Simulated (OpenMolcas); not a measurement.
## Single-point calculation, with input and output: InH3Cl (charge −1) (part 1 of 2)

The run: single-point calculation of InH3Cl, charge −1, SMILES [H][In-]([H])([H])[Cl]. Method and program: CCSD(T)/def2-SVPD, RHF (OpenMolcas 26.06).

The geometry comes from this level: GFN2-xTB.

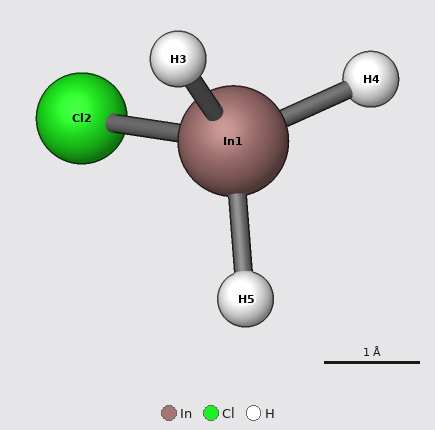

*The structure (ball-and-stick view, seen at a tilt; atoms are numbered from 1 in the order of the input). Sticks mark near contacts.*

Bond lengths as drawn: Cl–In 2.34 Å and H–In 1.70 Å.

Input file:
```
* ClH3In CCSD(T)

&GATEWAY
 BasLib=$CurrDir
 BasisSet
 In.def2-SVPD....
 In1 -0.002150 0.000620 -0.175700 angstrom
 End of Basis
 BasisSet
 Cl.def2-SVPD....
 Cl2 0.012800 -0.020350 2.163640 angstrom
 End of Basis
 BasisSet
 H.def2-SVPD....
 H3 1.620790 0.013380 -0.670930 angstrom
 H4 -0.818090 1.410990 -0.645940 angstrom
 H5 -0.813350 -1.404640 -0.671060 angstrom
 End of Basis
 RICD

&SEWARD

&SCF
 Charge=-1
 PrOrbitals=1 2

&CHCC
 Frozen=9

&CHT3
 Frozen=9
```

Run on 1 thread of AMD EPYC (Zen 3), 16 GiB of memory available, shared host.

Launched with:
```bash
export MOLCAS_MEM=1860
pymolcas mol.inp > mol.log
```

The program's output:
```
--- Start Module: gateway ---

                                              &GATEWAY

                       available to each process: 1.9 GB of memory, 1 thread

 Basis Set     1 Label: IN.DEF2-SVPD....
 Basis set is read from library:.
 basistype.tbl is not found

 Basis Set     2 Label: CL.DEF2-SVPD....
 Basis set is read from library:.
 basistype.tbl is not found

 Basis Set     3 Label: H.DEF2-SVPD....
 Basis set is read from library:.
 basistype.tbl is not found

++    Symmetry information:
      ---------------------

                    Character Table for C1

                             E
                    a        1  x, y, xy, Rz, z, xz, Ry, yz, Rx, I
--

++    Basis set information:
      ----------------------

      Basis set label: IN.DEF2-SVPD....ECP.....

      Electronic valence basis set:
      ------------------
      Associated Effective Charge  21.000000 au
      Associated Actual Charge     49.000000 au
      Nuclear Model: Point charge

      Shell  nPrim  nBasis  Cartesian Spherical Contaminant
         s      11       5        X
         p       7       4        X
         d       7       3                 X

      Pseudo Potential specification:
      =======================================

      Number of Core Electrons:  28

      Potential  nTerms
           H       2
         s-H       4
         p-H       6
         d-H       6

      Effective Core Potential specification:
      =======================================

      Basis set label: CL.DEF2-SVPD.........

      Electronic valence basis set:
      ------------------
      Associated Effective Charge  17.000000 au
      Associated Actual Charge     17.000000 au
      Nuclear Model: Point charge

      Shell  nPrim  nBasis  Cartesian Spherical Contaminant
         s      11       5        X
         p       8       4        X
         d       2       2                 X

      Basis set label: H.DEF2-SVPD.........

      Electronic valence basis set:
      ------------------
      Associated Effective Charge   1.000000 au
      Associated Actual Charge      1.000000 au
      Nuclear Model: Point charge

      Shell  nPrim  nBasis  Cartesian Spherical Contaminant
         s       4       2        X
         p       2       2        X
--

++    Molecular structure info:
      -------------------------

                    ************************************************
                    **** Cartesian Coordinates / bohr, angstrom ****
                    ************************************************

     Center  Label                x              y              z                     x              y              z
        1      IN1             -0.004063       0.001172      -0.332025             -0.002150       0.000620      -0.175700
        2      CL2              0.024188      -0.038456       4.088687              0.012800      -0.020350       2.163640
        3      H3               3.062849       0.025285      -1.267874              1.620790       0.013380      -0.670930
        4      H4              -1.545966       2.666385      -1.220650             -0.818090       1.410990      -0.645940
        5      H5              -1.537009      -2.654385      -1.268120             -0.813350      -1.404640      -0.671060

                    ***************************************
                    *    InterNuclear Distances / bohr    *
                    ***************************************

               1 IN1           2 CL2           3 H3            4 H4            5 H5
    1 IN1      0.000000
    2 CL2      4.420980        0.000000
    3 H3       3.206610        6.158755        0.000000
    4 H4       3.204759        6.162029        5.312139        0.000000
    5 H5       3.205960        6.162451        5.323469        5.320989        0.000000

                    *******************************************
                    *    InterNuclear Distances / angstrom    *
                    *******************************************

               1 IN1           2 CL2           3 H3            4 H4            5 H5
    1 IN1      0.000000
    2 CL2      2.339482        0.000000
    3 H3       1.696865        3.259073        0.000000
    4 H4       1.695885        3.260805        2.811063        0.000000
    5 H5       1.696521        3.261028        2.817058        2.815746        0.000000
--

            Nuclear Potential Energy            109.24516220 au

--- Stop Module: gateway /rc=_RC_ALL_IS_WELL_ ---

--- Start Module: seward ---

                                              &SEWARD

                       available to each process: 1.9 GB of memory, 1 thread

               SEWARD will generate:
                  Multipole Moment integrals up to order  2
                  Kinetic Energy integrals
                  Nuclear Attraction integrals (point charge)
                  One-Electron Hamiltonian integrals modified with ECP contributions
                  Velocity integrals
                  Pseudo Potential integrals
                  Orbital angular momentum around (  0.0023  -0.0077   0.6608 )
                  Velocity quadrupole around (  0.0023  -0.0077   0.6608 )
                  RI decomposed two-electron repulsion integrals stored Cholesky style
                   - acCD auxiliary basis
                   - CD Threshold:   1.00E-04

                   Integrals are discarded if absolute value <: 1.00E-14
                   Integral cutoff threshold is set to       <: 1.00E-16

            Nuclear Potential Energy            109.24516220 au

      Basis set specifications :
      Symmetry species         a
      Basis functions           83

--- Stop Module: seward /rc=_RC_ALL_IS_WELL_ ---

--- Start Module: scf ---

                                                &SCF

                       available to each process: 1.9 GB of memory, 1 thread

++    Input section:
      --------------

      Header of the integral files:

      Cartesian coordinates in angstrom:
      -----------------------------------------------------
      No.  Label        X            Y            Z
      -----------------------------------------------------
       1   IN1       -0.00215000   0.00062000  -0.17570000
       2   CL2        0.01280000  -0.02035000   2.16364000
       3   H3         1.62079000   0.01338000  -0.67093000
       4   H4        -0.81809000   1.41099000  -0.64594000
       5   H5        -0.81335000  -1.40464000  -0.67106000
      -----------------------------------------------------
      Nuclear repulsion energy =  109.24516220
--

++    Orbital specifications:
      -----------------------

      Symmetry species               1
                                     a
      Frozen orbitals                0
      Aufbau                        21
      Start temperature = 0.500
      End temperature   = 0.010
      Temperature Factor= 0.460
      Deleted orbitals               0
      Total number of orbitals      83
      Number of basis functions     83
--

      Molecular charge                          -1.000

++    Optimization specifications:
      ----------------------------

      SCF Algorithm: LK-RI/DF
      LK screening threshold:                     4.50E-02
      Local-Exchange (LK) algorithm.
       - the density matrix is decomposed
      The actual AO density is used
      Number of density matrices in core                 5
      Maximum number of NDDO SCF iterations            400
      Maximum number of HF SCF iterations              400
      Threshold for SCF energy change             1.00E-09
      Threshold for density matrix                1.00E-04
      Threshold for Fock matrix                   1.50E-04
      Threshold for linear dependence             1.00E-09
      Threshold at which DIIS is turned on        1.50E-01
      Maximum depth in the DIIS procedure                5
      Maximum depth in the BFGS Hessian update          30
      Threshold at which QNR/C2DIIS is turned on  7.50E-02
      Threshold for Norm(delta) (QNR/C2DIIS)      1.00E-03
      All orbitals punched on: SCFORB
--

      Input vectors read from INPORB
      Orbital file label: *Guess orbitals

++ Convergence information
                                   SCF        iterations: Energy and convergence statistics

Iter     Tot. SCF        One-elec.       Two-elec.     Energy      Max Dij or  Max Fij      DNorm      TNorm      AccCon     Time
         Energy          Energy          Energy        Change      Delta Norm                                                in Sec.
   1  -627.253178389 -1155.842964953   419.344624368   0.00E+00    5.65E-01*   1.85E+01*    2.08E+01   1.66E+02   None         0.
   2  -646.963310037 -1189.838104602   433.629632369  -1.97E+01*   1.44E-01*   3.06E-01*    9.04E+01   1.67E+02   EDIIS        0.
   3  -649.018870736 -1189.726458142   431.462425210  -2.06E+00*   1.59E-01*   3.13E-01*    1.48E+01   1.68E+02   EDIIS        0.
   4  -650.016277066 -1202.686203286   443.424764024  -9.97E-01*   2.23E-01*   2.17E-01*    1.33E+01   1.70E+02   EDIIS        0.
   5  -650.323299275 -1196.719351577   437.150890105  -3.07E-01*   8.35E-02*   1.66E-01*    9.37E+00   1.69E+02   EDIIS        0.
   6  -650.363736409 -1199.271340276   439.662441669  -4.04E-02*   3.51E-02*   5.61E-02*    9.43E+00   1.69E+02   EDIIS        0.
   7  -650.368450100 -1198.247152554   438.633540258  -4.71E-03*   1.21E-02*   3.15E-02*    9.39E+00   1.69E+02   EDIIS        0.

       Fermi aufbau procedure completed!
      nOcc=   21

   8  -650.369128021 -1198.574481510   438.960191292  -6.78E-04*   1.22E-03*   7.74E-03*    9.40E+00   1.69E+02   c2DIIS       0.
   9  -650.369242965 -1198.492879459   438.878474297  -1.15E-04*   4.91E-04    1.47E-04     9.40E+00   1.69E+02   QNRc2DIIS    0.
  10  -650.369243437 -1198.487084186   438.872678553  -4.72E-07*   2.44E-04    4.20E-05     9.40E+00   1.69E+02   QNRc2DIIS    0.
  11  -650.369243491 -1198.488409599   438.874003912  -5.40E-08*   2.36E-05    7.27E-06     9.40E+00   1.69E+02   QNRc2DIIS    0.
  12  -650.369243492 -1198.487790914   438.873385225  -1.43E-09*   9.22E-06    1.79E-06     9.40E+00   1.69E+02   QNRc2DIIS    0.
  13  -650.369243492 -1198.487793660   438.873387971  -8.39E-11    1.12E-06    3.39E-07     9.40E+00   1.69E+02   QNRc2DIIS    0.

       Convergence after  13 Iterations
--

 *****************************************************************************************************************************
 *                                             SCF/KS-DFT Program, Final results                                             *
 *                                                       Final Results                                                       *
 *****************************************************************************************************************************

::    Total SCF energy                               -650.3692434925
      One-electron energy                           -1198.4877936598
      Two-electron energy                             438.8733879706
      Nuclear repulsion energy                        109.2451621968
      Kinetic energy (interpolated)                   534.7656534918
      Virial theorem                                    1.2161761685
      Total spin, S(S+1)                                0.0000000000
      Total spin, S                                     0.0000000000
      Max non-diagonal density matrix element           0.0000006218
      Max non-diagonal Fock matrix element              0.0000000339

      All orbitals with orbital energies smaller than  E(LUMO)+0.5 are printed

++    Molecular orbitals:
      -------------------

      Title: SCF orbitals

      Molecular orbitals for symmetry species 1: a

      Basis set list:
        1 IN1    1s                 18 IN1    3d2-               35 CL2    1s                 52 CL2    3d1-               69 H4     1s
        2 IN1    1s                 19 IN1    3d2-               36 CL2    1s                 53 CL2    3d1-               70 H4     2px
        3 IN1    1s                 20 IN1    3d2-               37 CL2    1s                 54 CL2    3d0                71 H4     2px
        4 IN1    1s                 21 IN1    3d1-               38 CL2    2px                55 CL2    3d0                72 H4     2py
        5 IN1    1s                 22 IN1    3d1-               39 CL2    2px                56 CL2    3d1+               73 H4     2py
        6 IN1    2px                23 IN1    3d1-               40 CL2    2px                57 CL2    3d1+               74 H4     2pz
        7 IN1    2px                24 IN1    3d0                41 CL2    2px                58 CL2    3d2+               75 H4     2pz
        8 IN1    2px                25 IN1    3d0                42 CL2    2py                59 CL2    3d2+               76 H5     1s
        9 IN1    2px                26 IN1    3d0                43 CL2    2py                60 H3     1s                 77 H5     1s
       10 IN1    2py                27 IN1    3d1+               44 CL2    2py                61 H3     1s                 78 H5     2px
       11 IN1    2py                28 IN1    3d1+               45 CL2    2py                62 H3     2px                79 H5     2px
       12 IN1    2py                29 IN1    3d1+               46 CL2    2pz                63 H3     2px                80 H5     2py
       13 IN1    2py                30 IN1    3d2+               47 CL2    2pz                64 H3     2py                81 H5     2py
       14 IN1    2pz                31 IN1    3d2+               48 CL2    2pz                65 H3     2py                82 H5     2pz
       15 IN1    2pz                32 IN1    3d2+               49 CL2    2pz                66 H3     2pz                83 H5     2pz
       16 IN1    2pz                33 CL2    1s                 50 CL2    3d2-               67 H3     2pz
       17 IN1    2pz                34 CL2    1s                 51 CL2    3d2-               68 H4     1s

  Index Energy  Occupation Coefficients ...

    1 -104.5751    2.0000         33 CL2    1s     ( 0.994),

    2  -10.3368    2.0000         34 CL2    1s     ( 1.028),

    3   -7.8111    2.0000         46 CL2    2pz    ( 0.983),

    4   -7.8095    2.0000         38 CL2    2px    (-0.443),    42 CL2    2py    ( 0.878),

    5   -7.8095    2.0000         38 CL2    2px    ( 0.878),    42 CL2    2py    ( 0.443),
```

Run time: the OpenMolcas run behind this (5 atoms in its input) needed 29 s of wall time on one thread of AMD EPYC 7R43 (Zen 3). The machine was shared with other jobs, which can slow a run.
